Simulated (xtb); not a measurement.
# A workflow on BSiH5O (SMILES OB[SiH3]), part 2 of 2

xtb 6.7.1. The steps go on from the part before.

## Step 3: The harmonic vibrations at GFN2-xTB (ALPB nitromethane) (run 2)

The input, geom.xyz:

```xyz
8

O     -1.30802     0.20504    -1.19338
B     -0.31091     0.68177    -0.45103
Si     0.63515    -0.59735     0.71313
H     -1.78929     0.80178    -1.77336
H     -0.02585     1.83618    -0.51094
H      0.60923    -0.22885     2.14124
H      2.07196    -0.72497     0.40414
H      0.11774    -1.97360     0.67020
```

The run is started by

```bash
$ xtb geom.xyz --alpb nitromethane --chrg 0 -u 0 --hess | tee run.log
```

The program printed (excerpt; [...] marks lines left out):

```text
* xtb version 6.7.1
[...]
      * Solvation model:               ALPB
        Solvent                        nitromethane
[...]
        Solvent mass                       6.1040E+01 g/mol
[...]
          :  # basis functions                  23          :
[...]
          :  # electrons                        18          :
[...]
          :  Hamiltonian                  GFN2-xTB          :
[...]
          :  net charge                          0          :
          :  unpaired electrons                  0          :
[...]
   *** convergence criteria satisfied after 13 iterations ***
[...]
         ::                     SUMMARY                     ::
         :::::::::::::::::::::::::::::::::::::::::::::::::::::
         :: total energy              -9.601844645901 Eh    ::
         :: total w/o Gsasa/hb        -9.599108080316 Eh    ::
         :: gradient norm              0.000041554859 Eh/a0 ::
         :: HOMO-LUMO gap              3.681869944527 eV    ::
         ::.................................................::
         :: SCC energy                -9.678577262010 Eh    ::
         :: -> isotropic ES            0.047612735547 Eh    ::
         :: -> anisotropic ES          0.005419412423 Eh    ::
         :: -> anisotropic XC          0.001236890127 Eh    ::
         :: -> dispersion             -0.003474829989 Eh    ::
         :: -> Gsolv                  -0.004180750452 Eh    ::
         ::    -> Gelec               -0.001444184868 Eh    ::
         ::    -> Gsasa               -0.004185814284 Eh    ::
         ::    -> Ghb                 -0.000967022420 Eh    ::
         ::    -> Gshift               0.002416271120 Eh    ::
[...]
         9        2.0000           -0.3690300             -10.0418 (HOMO)
        10                         -0.2337239              -6.3600 (LUMO)
[...]
molecular dipole:
                 x           y           z       tot (Debye)
 q only:       -0.370       0.411      -0.432
   full:       -0.737       0.766      -0.847       3.454
molecular quadrupole (traceless):
[...]
          | TOTAL ENERGY               -9.601844645175 Eh   |
          | TOTAL ENTHALPY             -9.546342517731 Eh   |
          | TOTAL FREE ENERGY          -9.580092637186 Eh   |
          | GRADIENT NORM               0.000041416026 Eh/α |
[...]
```

Standard error:

```text
normal termination of xtb
```

Run time: 0.095 s. Hardware: 1 thread of Intel Xeon 6975P-C (Granite Rapids), shared host.

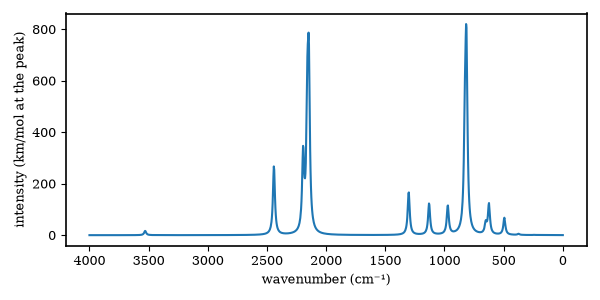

Harmonic infrared spectrum, unscaled, lines broadened by 10 cm⁻¹.

## Step 4: Vibrational wavenumbers at GFN2-xTB (ALPB nitromethane) (run 3)

The input, .CHRG:

```
0
```

The input, .UHF:

```
0
```

The input, input.inp:

```
$thermo
   temp=273.15,323.15,373.15,423.15
   sthr=100
$end
```

The input, mol.xyz:

```xyz
8

O     -1.308021     0.205042    -1.193381
B     -0.310913     0.681774    -0.451029
Si     0.635146    -0.597346     0.713129
H     -1.789293     0.801779    -1.773358
H     -0.025846     1.836175    -0.510945
H      0.609226    -0.228851     2.141245
H      2.071960    -0.724970     0.404138
H      0.117741    -1.973603     0.670201
```

The run is started by

```bash
$ xtb mol.xyz --input input.inp --hess --alpb nitromethane | tee out.txt
```

The program printed (excerpt; [...] marks lines left out):

```text
* xtb version 6.7.1
[...]
      * Solvation model:               ALPB
        Solvent                        nitromethane
[...]
        Solvent mass                       6.1040E+01 g/mol
[...]
          :  # basis functions                  23          :
[...]
          :  # electrons                        18          :
[...]
          :  Hamiltonian                  GFN2-xTB          :
[...]
          :  net charge                          0          :
          :  unpaired electrons                  0          :
[...]
   *** convergence criteria satisfied after 13 iterations ***
[...]
         ::                     SUMMARY                     ::
         :::::::::::::::::::::::::::::::::::::::::::::::::::::
         :: total energy              -9.601844645945 Eh    ::
         :: total w/o Gsasa/hb        -9.599108076160 Eh    ::
         :: gradient norm              0.000039853343 Eh/a0 ::
         :: HOMO-LUMO gap              3.681863240214 eV    ::
         ::.................................................::
         :: SCC energy                -9.678577301044 Eh    ::
         :: -> isotropic ES            0.047612811791 Eh    ::
         :: -> anisotropic ES          0.005419442508 Eh    ::
         :: -> anisotropic XC          0.001236897587 Eh    ::
         :: -> dispersion             -0.003474831736 Eh    ::
         :: -> Gsolv                  -0.004180770709 Eh    ::
         ::    -> Gelec               -0.001444200924 Eh    ::
         ::    -> Gsasa               -0.004185817534 Eh    ::
         ::    -> Ghb                 -0.000967023370 Eh    ::
         ::    -> Gshift               0.002416271120 Eh    ::
[...]
         9        2.0000           -0.3690302             -10.0418 (HOMO)
        10                         -0.2337243              -6.3600 (LUMO)
[...]
molecular dipole:
                 x           y           z       tot (Debye)
 q only:       -0.370       0.411      -0.432
   full:       -0.737       0.766      -0.847       3.454
molecular quadrupole (traceless):
[...]
          | TOTAL ENERGY               -9.601844645219 Eh   |
          | TOTAL ENTHALPY             -9.541924985455 Eh   |
          | TOTAL FREE ENERGY          -9.594446964485 Eh   |
          | GRADIENT NORM               0.000039734946 Eh/α |
[...]
```

Standard error:

```text
normal termination of xtb
```

It also wrote vibspectrum:

```text
$vibrational spectrum
#  mode     symmetry     wave number   IR intensity    selection rules
#                         cm**(-1)      (km*mol⁻¹)        IR
     1                      -0.00         0.00000          -
     2                      -0.00         0.00000          -
     3                      -0.00         0.00000          -
     4                       0.00         0.00000          -
     5                       0.00         0.00000          -
     6                       0.00         0.00000          -
     7        a             68.50         0.26776         YES
     8        a            238.73         0.80334         YES
     9        a            373.86         4.19711         YES
    10        a            494.12        65.99724         YES
    11        a            624.25       117.03272         YES
    12        a            651.54        40.14102         YES
    13        a            813.19       480.02330         YES
    14        a            817.68        39.88810         YES
    15        a            818.86       238.39432         YES
    16        a            827.86       288.89177         YES
    17        a            972.08       111.97130         YES
    18        a           1130.00       122.12894         YES
    19        a           1302.34       167.68572         YES
    20        a           2146.19       574.16076         YES
    21        a           2158.20       443.20748         YES
    22        a           2194.40       294.74746         YES
    23        a           2441.23       267.39043         YES
    24        a           3529.30        16.60722         YES
$end
```

It took 0.094 s on 1 thread of Intel Xeon 6975P-C (Granite Rapids), shared host.

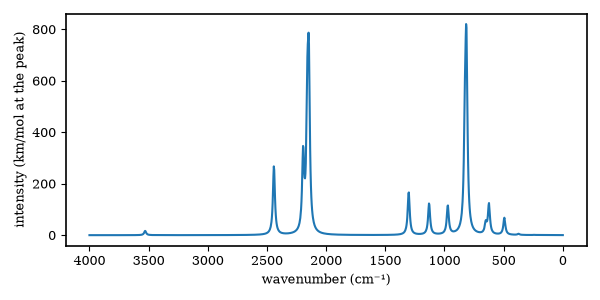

Harmonic infrared spectrum, unscaled, lines broadened by 10 cm⁻¹.

## Step 5: Summary of results

What follows sums up all 2 parts.

| quantity | value |
| --- | --- |
| run 1, GFN2-xTB: total energy at the end | -9.60184 Eh |
| run 1, GFN2-xTB: dipole moment | 3.45 D |
| run 1, GFN2-xTB: HOMO energy | -10.04 eV |
| run 1, GFN2-xTB: LUMO energy | -6.36 eV |
| run 1, GFN2-xTB: HOMO–LUMO gap | 3.68 eV |
| run 1, GFN2-xTB: dispersion energy | -9.12 kJ/mol |
| run 1, GFN2-xTB: solvent term in the energy | -11.0 kJ/mol |
| run 1, GFN2-xTB: mean polarisability (D4 model) | 50.2 bohr³ |
| run 2, GFN2-xTB: lowest harmonic wavenumber | 68 cm⁻¹ |
| run 2, GFN2-xTB: highest harmonic wavenumber | 3529 cm⁻¹ |
| run 2, GFN2-xTB: zero-point energy | 129.2 kJ/mol |

**Reading.** The optimisation (run 1, GFN2-xTB) took 73 steps and changed the energy by -0.013 eV. All 18 modes (run 2, GFN2-xTB) are real, so the shape is a minimum at this level. All 18 modes (run 3, GFN2-xTB) are real, so the shape is a minimum at this level. Mulliken charges (run 3, GFN2-xTB) run from -0.43 on O1 to +0.38 on Si3.
